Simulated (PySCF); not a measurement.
# C5H9O2P: a tour of settings, part 2 of 3

PySCF 2.14.0. Atoms count from 0. The steps go on from the part before.

## 3. J couplings: PW91/pcSseg-0

The job: settings as JSON, then the geometry in Å.

```
{"job": {"kind": "j", "xc": "PW91", "basis": "pcSseg-0", "scf": {"damp": 0.2}}, "charge": 0, "multiplicity": 1}
C      2.082047    -1.164788    -2.292213
C      1.668685    -0.591456    -1.322391
P      1.152188     0.213614     0.181605
O      2.119712     0.118855     1.279312
O      0.920199     1.743786    -0.268619
C     -0.543697    -0.424560     0.490570
C     -1.435535    -0.156146    -0.710356
C     -1.054987     0.230224     1.765407
H      2.431152    -1.655365    -3.154856
H      1.598495     2.273327     0.155218
H     -0.438307    -1.503878     0.646751
H     -2.435215    -0.549992    -0.535191
H     -1.025798    -0.624469    -1.603340
H     -1.508463     0.914504    -0.887675
H     -0.344987     0.073605     2.575731
H     -2.017213    -0.187076     2.056922
H     -1.175274     1.301845     1.613215
```

Level: PW91/pcSseg-0 indirect spin-spin coupling, non-relativistic, gas phase.

Log:

```text
damping 0.20 in the first 6 cycles
final grid: 138736 points
cycle   1  E = -686.0413551346  dE =  1.245e+00  |g| = 1.240e+00  |ddm| = 4.852e+00
cycle   2  E = -685.2779647554  dE =  7.634e-01  |g| = 2.245e+00  |ddm| = 6.847e+00
cycle   3  E = -684.7737714469  dE =  5.042e-01  |g| = 2.897e+00  |ddm| = 8.105e+00
cycle   4  E = -674.5214988594  dE =  1.025e+01  |g| = 4.530e+00  |ddm| = 1.292e+01
cycle   5  E = -644.2200138951  dE =  3.030e+01  |g| = 7.807e+00  |ddm| = 2.096e+01
cycle   6  E = -539.2428901231  dE =  1.050e+02  |g| = 8.687e+00  |ddm| = 1.002e+02
cycle   7  E = -515.8391169338  dE =  2.340e+01  |g| = 9.468e+00  |ddm| = 1.093e+02
cycle   8  E = -656.0602885288  dE = -1.402e+02  |g| = 6.565e+00  |ddm| = 4.864e+01
cycle   9  E = -667.9357963984  dE = -1.188e+01  |g| = 4.987e+00  |ddm| = 2.566e+01
cycle  10  E = -667.6706246876  dE =  2.652e-01  |g| = 6.030e+00  |ddm| = 3.546e+01
cycle  11  E = -685.2337599479  dE = -1.756e+01  |g| = 2.180e+00  |ddm| = 2.850e+01
cycle  12  E = -685.3780728854  dE = -1.443e-01  |g| = 2.051e+00  |ddm| = 5.520e+00
cycle  13  E = -686.1322793403  dE = -7.542e-01  |g| = 9.132e-01  |ddm| = 4.794e+00
cycle  14  E = -686.1802726645  dE = -4.799e-02  |g| = 8.016e-01  |ddm| = 2.278e+00
cycle  15  E = -686.2403420426  dE = -6.007e-02  |g| = 6.808e-01  |ddm| = 1.296e+00
cycle  16  E = -686.3571738632  dE = -1.168e-01  |g| = 5.526e-02  |ddm| = 7.896e-01
cycle  17  E = -686.3576313566  dE = -4.575e-04  |g| = 4.126e-02  |ddm| = 1.436e-01
cycle  18  E = -686.3579979712  dE = -3.666e-04  |g| = 8.164e-03  |ddm| = 5.998e-02
cycle  19  E = -686.3580138833  dE = -1.591e-05  |g| = 2.909e-03  |ddm| = 1.857e-02
cycle  20  E = -686.3580156506  dE = -1.767e-06  |g| = 7.779e-04  |ddm| = 4.552e-03
cycle  21  E = -686.3580157436  dE = -9.300e-08  |g| = 5.346e-04  |ddm| = 1.792e-03
cycle  22  E = -686.3580158067  dE = -6.318e-08  |g| = 1.511e-04  |ddm| = 9.908e-04
cycle  23  E = -686.3580158071  dE = -3.251e-10  |g| = 1.429e-04  |ddm| = 3.112e-04
cycle  24  E = -686.3580158112  dE = -4.157e-09  |g| = 6.270e-05  |ddm| = 2.115e-04
cycle  25  E = -686.3580158119  dE = -6.705e-10  |g| = 3.094e-05  |ddm| = 9.923e-05
converged SCF energy = -686.3580158119

Indirect spin-spin couplings (Hz)
  i      j    bonds     total        FC       PSO       DSO        SD
  0 C    1 C    1    331.351   326.013     5.198     0.140         -
  0 C    2 P    2      9.510     7.886     0.775    -0.093     0.943
  0 C    3 O    3     -0.706    -0.823     0.075     0.042         -
  0 C    4 O    3     -2.327    -2.242    -0.117     0.032         -
  0 C    5 C    3      3.343     3.353     0.028    -0.037         -
  0 C    6 C    4      0.452     0.485    -0.019    -0.015         -
  0 C    7 C    4      0.658     0.700     0.025    -0.067         -
  0 C    8 H    1    255.380   255.565    -0.757     0.571         -
  0 C   10 H    4     -0.234    -0.170     0.003    -0.066         -
  0 C   11 H    5      0.279     0.419     0.054    -0.194         -
  0 C   12 H    5      0.290     0.343    -0.245     0.191         -
  0 C   15 H    5      0.708     0.845     0.098    -0.236         -
  1 C    2 P    1    242.844   247.072    -5.870     0.391     1.252
  1 C    3 O    2     -3.702    -3.871     0.145     0.024         -
  1 C    4 O    2    -13.298   -13.345     0.056    -0.009         -
  1 C    5 C    2     25.806    25.781    -0.021     0.045         -
  1 C    6 C    3     -0.052    -0.098    -0.004     0.050         -
  1 C    7 C    3      1.253     1.291     0.027    -0.065         -
  1 C    8 H    2     26.009    23.140     3.955    -1.086         -
  1 C    9 H    3     -0.159     0.059     0.113    -0.331         -
  1 C   10 H    3     -1.620    -1.822     0.010     0.192         -
  1 C   12 H    4      0.184    -0.254    -0.085     0.522         -
  1 C   15 H    4      2.604     2.740     0.125    -0.261         -
  1 C   16 H    4     -0.332    -0.161     0.095    -0.266         -
  2 P    3 O    1    424.531   377.273    48.811    -0.179    -1.374
  2 P    4 O    1    256.623   246.351    13.542    -0.190    -3.079
  2 P    5 C    1    152.304   153.341    -4.919     0.397     3.485
  2 P    6 C    2    -11.304   -10.652    -0.520     0.086    -0.219
  2 P    7 C    2    -10.346    -9.942    -0.318     0.092    -0.178
  2 P    8 H    3     11.918    12.272    -0.004    -0.455     0.105
  2 P    9 H    2     -5.206    -2.233    -2.366    -0.275    -0.331
  2 P   10 H    2     -9.761    -9.444    -0.704     0.340     0.047
  2 P   11 H    3     57.230    57.361     0.207    -0.418     0.079
  2 P   12 H    3     11.513    11.626    -0.244     0.333    -0.203
  2 P   13 H    3      8.945     9.085    -0.218     0.264    -0.186
  2 P   14 H    3      9.714     9.996    -0.499     0.361    -0.144
  2 P   15 H    3     52.747    52.965     0.174    -0.430     0.039
  2 P   16 H    3      9.485     9.599    -0.245     0.263    -0.132
  3 O    5 C    2     -0.373    -1.037     0.635     0.029         -
  3 O    6 C    3      0.575     0.415     0.098     0.062         -
  3 O    7 C    3     -0.029    -0.134     0.107    -0.002         -
  3 O    8 H    4      0.322     0.102     0.063     0.156         -
  3 O    9 H    3      0.561    -0.044     0.721    -0.116         -
  3 O   10 H    3      0.056     0.053    -0.051     0.054         -
  3 O   12 H    4      0.428     0.044     0.153     0.231         -
  3 O   13 H    4      0.391     0.001     0.159     0.230         -
  3 O   14 H    4     -0.201    -0.173     0.166    -0.195         -
  4 O    5 C    2    -10.767   -10.846     0.088    -0.008         -
  4 O    6 C    3     -1.913    -1.900     0.008    -0.021         -
  4 O    7 C    3      0.772     0.715     0.063    -0.006         -
  4 O    8 H    4      0.448     0.340    -0.027     0.135         -
  4 O    9 H    1    -64.560   -53.404   -10.353    -0.803         -
  4 O   10 H    3     -2.823    -3.104     0.007     0.274         -
  4 O   13 H    4     -0.436    -0.252     0.076    -0.259         -
  5 C    6 C    1     62.165    62.215    -0.312     0.261         -
  5 C    7 C    1     62.882    62.894    -0.272     0.260         -
  5 C    9 H    3      2.098     2.505     0.129    -0.535         -
  5 C   10 H    1    135.837   133.020     1.483     1.334         -
  5 C   11 H    2     -4.663    -4.881     0.198     0.020         -
  5 C   12 H    2     -5.209    -5.395     0.117     0.069         -
  5 C   13 H    2     -6.708    -6.880     0.087     0.085         -
  5 C   14 H    2     -5.259    -5.440     0.111     0.071         -
  5 C   15 H    2     -4.531    -4.741     0.200     0.010         -
  5 C   16 H    2     -6.391    -6.570     0.102     0.078         -
  6 C    7 C    2     -1.868    -1.722    -0.164     0.018         -
  6 C    8 H    5     -0.329    -0.226     0.026    -0.129         -
  6 C    9 H    4      0.206     0.527     0.145    -0.467         -
  6 C   10 H    2     -6.176    -6.275     0.129    -0.030         -
  6 C   11 H    1    136.102   133.786     1.473     0.843         -
  6 C   12 H    1    130.160   127.827     1.431     0.902         -
  6 C   13 H    1    131.696   129.426     1.354     0.916         -
  6 C   14 H    3      9.792    10.024     0.161    -0.393         -
  6 C   15 H    3      2.062     2.019     0.023     0.019         -
  6 C   16 H    3      2.834     2.753    -0.015     0.096         -
  7 C    8 H    5     -0.269    -0.117     0.081    -0.232         -
  7 C    9 H    4     -0.322    -0.178     0.054    -0.198         -
  7 C   10 H    2     -6.095    -6.209     0.141    -0.027         -
  7 C   11 H    3      2.369     2.315     0.013     0.041         -
  7 C   12 H    3      9.627     9.857     0.160    -0.390         -
  7 C   13 H    3      2.625     2.551    -0.007     0.081         -
  7 C   14 H    1    130.881   128.606     1.389     0.885         -
  7 C   15 H    1    137.918   135.628     1.458     0.833         -
  7 C   16 H    1    129.563   127.239     1.418     0.906         -
  8 H    9 H    5     -0.919    -0.056     0.334    -1.197         -
  8 H   10 H    5     -0.472    -0.057     0.121    -0.535         -
  8 H   11 H    6     -0.506    -0.032     0.255    -0.730         -
  8 H   13 H    6     -0.480     0.000     0.209    -0.690         -
  8 H   14 H    6     -0.609    -0.009     0.277    -0.877         -
  8 H   15 H    6     -0.568    -0.057     0.290    -0.800         -
  8 H   16 H    6     -0.603     0.003     0.299    -0.905         -
  9 H   10 H    4     -0.930     0.828     0.711    -2.469         -
  9 H   11 H    5     -1.256    -0.053     0.640    -1.843         -
  9 H   12 H    5     -1.365    -0.028     0.552    -1.889         -
  9 H   13 H    5     -1.095     0.033     0.352    -1.479         -
  9 H   14 H    5     -0.309     0.040     0.081    -0.430         -
  9 H   15 H    5     -0.640     0.295     0.539    -1.473         -
 10 H   11 H    3      2.717     2.773     0.055    -0.111         -
 10 H   12 H    3      1.967     1.823    -0.008     0.152         -
 10 H   13 H    3      7.065     8.416     1.068    -2.419         -
 10 H   14 H    3      1.708     1.603     0.030     0.075         -
 10 H   15 H    3      2.969     2.982     0.025    -0.038         -
 10 H   16 H    3      6.972     8.332     1.073    -2.433         -
 11 H   12 H    2    -12.292   -11.214     1.002    -2.080         -
 11 H   13 H    2    -11.992   -10.960     0.992    -2.024         -
 11 H   14 H    4     -0.912    -0.125     0.622    -1.410         -
 11 H   15 H    4      0.419    -0.183    -0.538     1.140         -
 11 H   16 H    4     -0.300    -0.108     0.100    -0.292         -
 12 H   13 H    2    -11.969   -11.109     0.909    -1.770         -
 12 H   14 H    4      0.773     1.685     0.752    -1.664         -
 12 H   15 H    4     -0.934    -0.164     0.598    -1.368         -
 12 H   16 H    4     -0.912    -0.151     0.595    -1.356         -
 13 H   14 H    4     -0.931    -0.179     0.585    -1.337         -
 13 H   15 H    4     -0.406    -0.127     0.176    -0.454         -
 13 H   16 H    4      0.754    -0.213    -0.724     1.691         -
 14 H   15 H    2    -12.339   -11.249     1.029    -2.119         -
 14 H   16 H    2    -11.920   -11.038     0.948    -1.831         -
 15 H   16 H    2    -12.040   -11.008     1.005    -2.036         -
```

Wall time 32 s (1 thread of Arm Neoverse V1, shared host); peak memory 0.47 GiB.

The basis is not made for couplings: without tight functions at the nuclei these values are rough.

This run: J(P2,O3) 424.5 Hz, J(C0,C1) 331.4 Hz, J(P2,O4) 256.6 Hz (means over like pairs).

## 4. NMR shieldings: PBE0/pcSseg-1

Same as in step 3 but for these lines:

```diff
@@ -1,2 +1,2 @@
-{"job": {"kind": "j", "xc": "PW91", "basis": "pcSseg-0", "scf": {"damp": 0.2}}, "charge": 0, "multiplicity": 1}
+{"job": {"kind": "nmr", "xc": "PBE0", "basis": "pcSseg-1", "pop": false, "scf": {"aux": "def2-qzvpp-jkfit", "level_shift": 0.1}}, "charge": 0, "multiplicity": 1}
 C      2.082047    -1.164788    -2.292213
```

Level: GIAO PBE0/pcSseg-1 NMR shielding, non-relativistic, gas phase.

Log:

```text
final grid: 138736 points
cycle   1  E = -686.9339812264  dE =  1.314e+00  |g| = 1.067e+00  |ddm| = 3.847e+00
cycle   2  E = -686.7168318169  dE =  2.171e-01  |g| = 1.544e+00  |ddm| = 2.403e+00
cycle   3  E = -687.1443345469  dE = -4.275e-01  |g| = 1.994e-01  |ddm| = 1.324e+00
cycle   4  E = -687.1520975085  dE = -7.763e-03  |g| = 6.013e-02  |ddm| = 2.213e-01
cycle   5  E = -687.1526837769  dE = -5.863e-04  |g| = 2.067e-02  |ddm| = 4.773e-02
cycle   6  E = -687.1527788884  dE = -9.511e-05  |g| = 5.790e-03  |ddm| = 1.729e-02
cycle   7  E = -687.1527852366  dE = -6.348e-06  |g| = 2.450e-03  |ddm| = 6.117e-03
cycle   8  E = -687.1527864530  dE = -1.216e-06  |g| = 6.292e-04  |ddm| = 1.941e-03
cycle   9  E = -687.1527865415  dE = -8.856e-08  |g| = 1.611e-04  |ddm| = 7.511e-04
cycle  10  E = -687.1527865497  dE = -8.190e-09  |g| = 3.885e-05  |ddm| = 2.148e-04
cycle  11  E = -687.1527865503  dE = -6.064e-10  |g| = 1.455e-05  |ddm| = 7.310e-05
level shift removed, Fock matrix diagonalised once more
converged SCF energy = -687.1527865503

GIAO shielding tensors (ppm)
atom      isotropic    diamagn.    paramagn.     s11        s22        s33       span
  0 C       92.629     258.916    -166.287     17.028     23.202    237.658    220.630
  1 C      102.982     273.561    -170.579      4.905      8.587    295.454    290.549
  2 P      302.155     962.013    -659.858    208.086    246.759    451.622    243.536
  3 O      178.995     393.047    -214.051    114.083    143.679    279.223    165.140
  4 O      229.205     390.369    -161.163    150.963    236.048    300.606    149.643
  5 C      149.457     255.931    -106.474    139.291    143.077    166.003     26.712
  6 C      169.458     249.105     -79.646    158.403    163.108    186.863     28.460
  7 C      173.150     247.125     -73.975    162.829    167.119    189.503     26.674
  8 H       29.493      33.529      -4.035     24.585     24.854     39.041     14.456
  9 H       29.319      28.832       0.487     22.794     24.210     40.954     18.160
 10 H       29.915      32.932      -3.017     26.847     28.206     34.691      7.844
 11 H       30.555      30.284       0.270     26.006     27.948     37.710     11.704
 12 H       30.100      31.639      -1.539     24.845     29.470     35.985     11.140
 13 H       30.647      31.060      -0.413     26.731     29.678     35.532      8.800
 14 H       29.892      29.309       0.583     24.299     28.872     36.505     12.206
 15 H       30.614      29.143       1.471     26.070     27.882     37.891     11.822
 16 H       30.771      30.026       0.745     26.501     29.687     36.124      9.623
```

Wall time 44 s (1 thread of Arm Neoverse V1, shared host); peak memory 0.75 GiB.

The references, computed at this level on geometries of the same kind, shield at (ppm): 1H TMS 31.72, 13C TMS 186.9, 17O H2O 336.1, 31P H3PO4 318.4. Their shielding less the atom's gives the shift. The references are single molecules in the gas phase, so shifts against H2O, NH3, PH3, H3PO4 or CFCl3 are not on the usual liquid scales and can be off by tens of ppm. Atoms listed in one row are averaged.

| atoms | environment | σ (ppm) | δ (ppm) | δ scaled to CDCl3 |
| --- | --- | --- | --- | --- |
| C0 | terminal alkyne carbon | 92.6 | 94.3 | 90.1 |
| C1 | alkyne carbon | 103.0 | 83.9 | 80.0 |
| C5 | sp3 CH bonded to P | 149.5 | 37.5 | 34.7 |
| C6 | methyl carbon | 169.5 | 17.5 | 15.1 |
| C7 | methyl carbon | 173.2 | 13.8 | 11.5 |
| H9 | hydrogen on an oxygen bonded to P | 29.32 | 2.40 | – |
| H8 | hydrogen on a terminal alkyne carbon | 29.49 | 2.22 | 2.20 |
| H10 | hydrogen on an sp3 CH bonded to P | 29.91 | 1.80 | 1.80 |
| H14, H15, H16 | hydrogen on a methyl carbon | 30.43 | 1.29 | 1.32 |
| H11, H12, H13 | hydrogen on a methyl carbon | 30.43 | 1.28 | 1.32 |
| P2 | phosphorus bonded to 2 C, 2 O | 302.2 | 16.2 | – |
| O3 | P=O oxygen | 179.0 | 157.1 | – |
| O4 | oxygen bonded to P, H | 229.2 | 106.9 | – |

The scaled column applies a straight-line fit of computed shieldings to shifts measured in CDCl3 (root-mean-square error 0.16 ppm for H, 1.9 ppm for C).

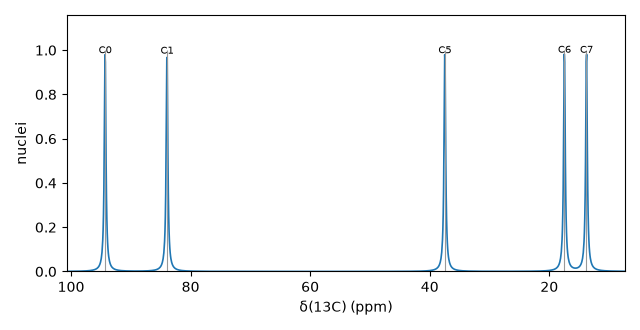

13C lines at the computed shifts, without couplings. Lines are broadened to a width of 0.32 ppm (Lorentzian).

Orbitals, density, ELF and potential are computed afterwards from the orbital file.

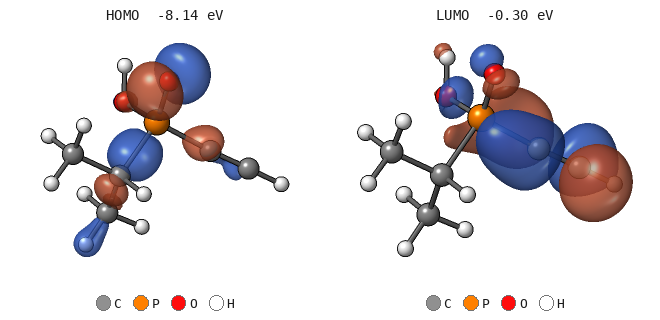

PBE0/pcSseg-1 orbitals near the gap, drawn at the value that encloses 70 % of each; the two colours are the two signs.

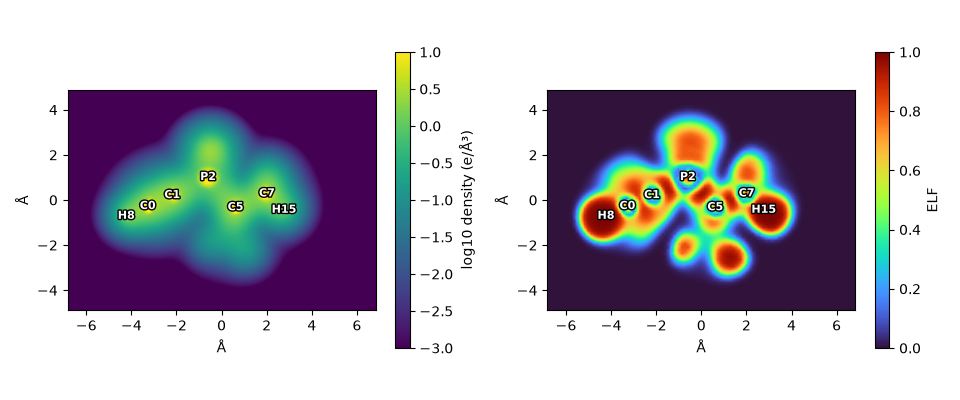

Density (left) and ELF (right) in a plane through or near 7 of the atoms.

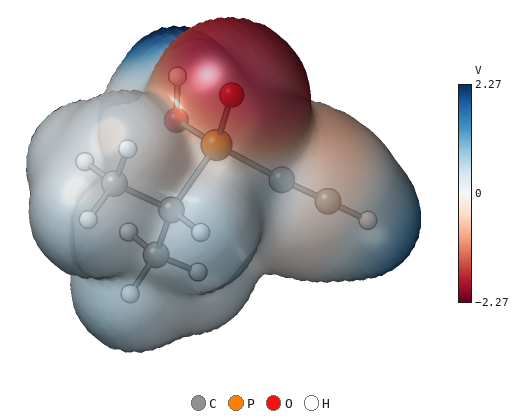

Electrostatic potential on the surface of density 0.002 e/bohr³; red is low, blue high. It runs from -2.08 V near O3 to 2.27 V near H9.

(Part 2 of 3 ends here.)
